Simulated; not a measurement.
## Electronic structure of FGeH3···NH3 in real space

Input

```
crystal:
  periodic: [false, false, false]
  atoms:
    - { symbol: Ge, position_ang: [0.0, 0.0, 0.0] }
    - { symbol: H, position_ang: [0.0, 0.0, 1.9] }
    - { symbol: H, position_ang: [1.4616, 0.0, -0.5162] }
    - { symbol: F, position_ang: [-0.7913, 1.3709, -0.5594] }
    - { symbol: H, position_ang: [-0.73, -1.2648, -0.5162] }
    - { symbol: "N", position_ang: [-2.0972, 0.0067, 0.6969] }
    - { symbol: H, position_ang: [-2.8191, -0.5988, 0.2111] }
    - { symbol: H, position_ang: [-2.3813, 0.6154, 1.5169] }
    - { symbol: H, position_ang: [-1.0245, 0.0033, 1.831] }
basis:
  gaussian: { orbitals: def2-SVP }
hamiltonian:
  xc: pbe
  dispersion: d4
relax:
  f_tol: 0.15
  max_steps: 25
  restrain:
    - { distance: [0, 5], at: 3.11, k: 30.0 }
    - { distance: [8, 1], at: 1.86, k: 30.0 }
    - { distance: [0, 1], at: 1.55, k: 30.0 }
    - { distance: [8, 5], at: 1.06, k: 30.0 }
output:
  orbitals: {}
```

Command:

```sh
dft run input.yaml --threads 2 --pin off --max-ram 3072MiB --backend cpu --events-out ev --progress --plain --runs-dir out
```

The fields are those of the run's last geometry, not of the input's.

Not at a stationary point (largest force 0.8 eV/Å).

Computed with RKS PBE-D4/def2-SVP.

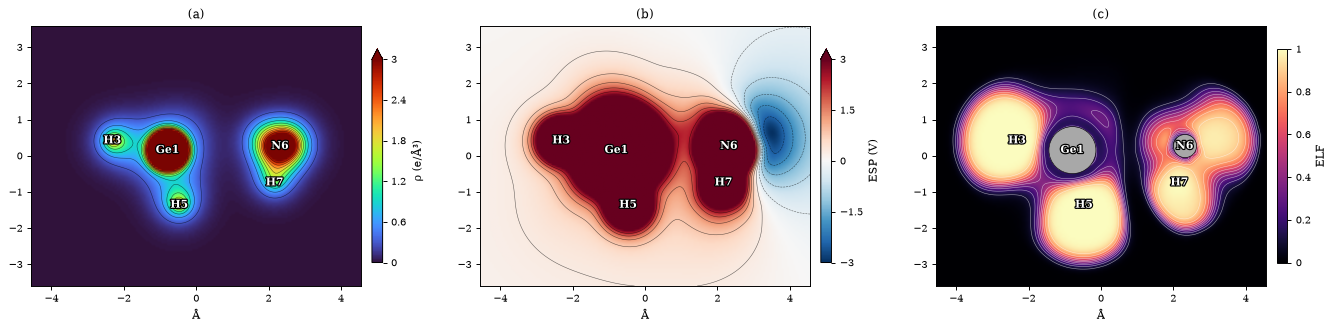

Figure 1. (a) total electron density; (b) electrostatic potential; (c) electron localisation function on the plane of atoms H3, Ge1 and H5. Grey discs cover the atomic cores in the ELF map.

**What do the fields say about this system?**

The plane passes through Ge, H and N nuclei. N–H (1.03 Å): the density is about 2.7 e/Å³ at the midpoint; the ELF climbs to about 1 towards the hydrogen, as it does in any bond to H: an ordinary covalent bond to hydrogen. Ge–H (1.55 Å): ρ is about 1 e/Å³ halfway; the ELF climbs to about 1 towards the hydrogen. The ELF also peaks beside N6, away from the bonds: lone-pair regions. Outside the dense part of the complex the potential is most negative (−3.0 V) near N6.

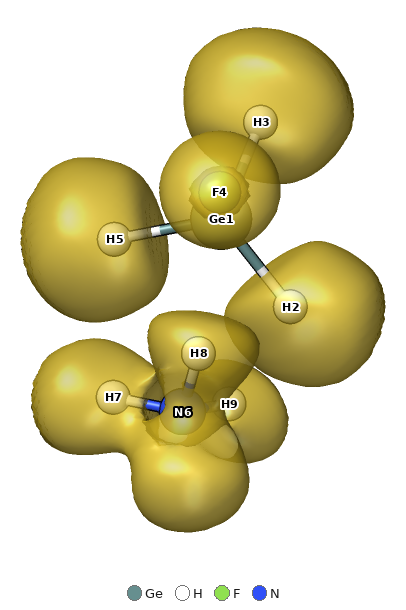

Figure 2. Isosurface of the electron localisation function at 0.75 (yellow), seen at an oblique angle. Only the valence region is drawn (cores and ρ < 0.01 e/Å³ removed).

**Identify the bonds, lone pairs and shells in this picture.**

The ELF exceeds this value in three regions around hydrogen nuclei, one region wrapped around F (its valence shell) and one joined region spread over several atoms (H, N), in which their bonds and any lone pairs are merged.


Ge1···H9 (2.64 Å): the ELF dips to about 0.10 between them. Ge–F (1.77 Å): the ELF peaks at about 0.80 in the valence shell of F, 0.5 Å from its nucleus, and is about 0.25 at the midpoint.

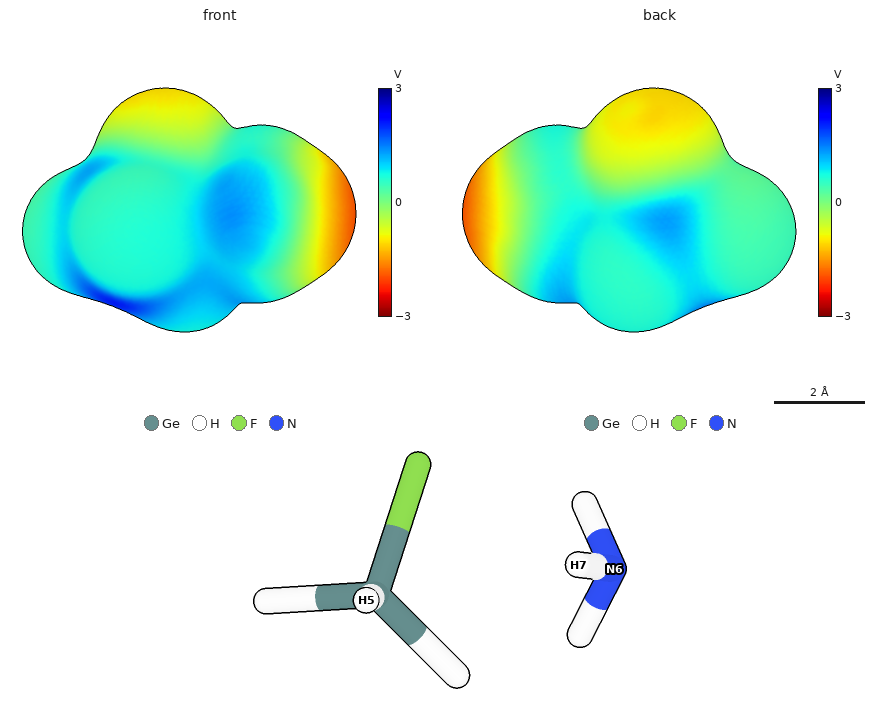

Figure 3. The molecular electrostatic potential painted on the density surface at 0.002 e/bohr³, seen from the front and from behind; red is negative and blue positive. The bare structure is drawn below in the same view.

**Describe the electrostatic potential map.**

The most negative region (about −1.9 V) lies over N6, the most positive (about +2.0 V) over Ge1. N6 is a likely acceptor of a hydrogen bond.

Run time: the PBE-D4/def2-SVP relaxation behind this (9 atoms in its input) took 16 s of wall time on 2 threads of Arm Neoverse V1, with a peak memory of 0.12 GiB. The host was shared with other jobs. The program was a development build.
